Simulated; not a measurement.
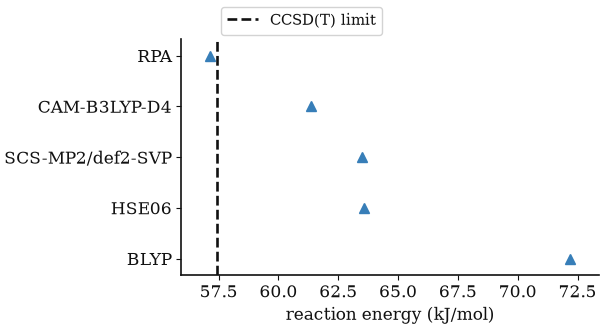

Electronic reaction energy of CH₃ClGeS (C[S][Ge][Cl]) [singlet] + CH₈GeSi (C[SiH2][GeH3]) → CH₃ClGe ([CH3][Ge][Cl]) [singlet] + CH₈GeSSi (CS[SiH2][GeH3]) (SMILES in brackets) at several levels (functionals in def2-TZVPP unless a basis is named), isolated molecules at PBE0-D4 triple-zeta geometries, minima by their frequencies, no zero-point or thermal terms. The line is frozen-core CCSD(T) at the basis limit (MP2 extrapolated from triple and quadruple zeta, plus CCSD(T) less MP2 in a smaller set). RPA holds a correlation term that converges slowly with the basis, so part of the distance to the limit is basis error. No dispersion term is added to HSE06 and BLYP. The distance of SCS-MP2/def2-SVP to the limit includes basis error.

**Which level comes closest to the line (CCSD(T) limit), and which misses most?**

Closest RPA (57.2 kJ/mol), against 57.5 kJ/mol; farthest BLYP (72.2 kJ/mol).

**What range do the values span, the line included?**

From 57.2 kJ/mol (RPA) to 72.2 kJ/mol (BLYP).

Note: no scalar relativity up to krypton; outer-core shells are correlated without core-valence functions, which makes the correlated values less sure; one conformer of each flexible molecule.
